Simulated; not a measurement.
```xyz
6
charge -1, multiplicity 1
O    -2.2517    0.2651   -1.1367
Si   -0.9063   -0.1632   -0.4796
O     1.6451   -0.2415    1.6432
H     0.8467    0.3150    1.6154
H    -0.7228    0.8060    0.8378
H     1.4971   -0.7881    0.8602
```

What structure does this define?

It has 6 atoms: 3 hydrogen, 2 oxygen and 1 silicon (H₃O₂Si⁻). Judged by distances it falls into 2 fragments: HOSi, H2O. All atoms lie on one plane. Coordination: 1 Si bent; 1 O bent.

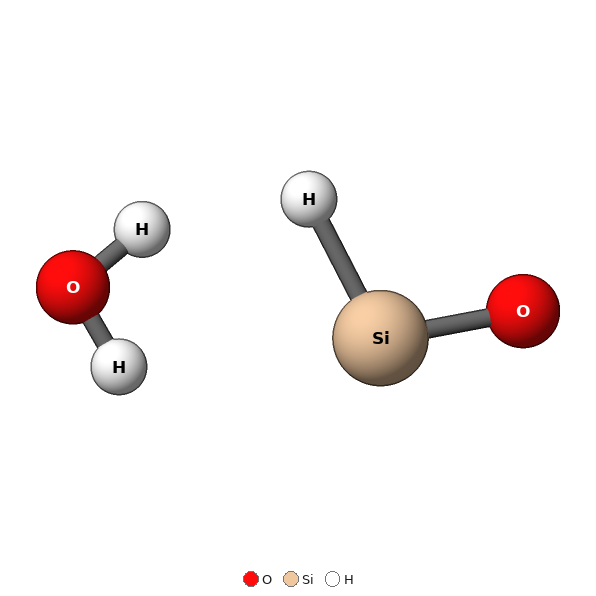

Figure made from data computed with an electronic-structure code.

Run time: the PBE-D4/def2-TZVPPD run behind this (6 atoms in its input) took 1.4 s on 2 threads of Arm Neoverse V2. The host was shared, so the time is rough. The program was a development build.
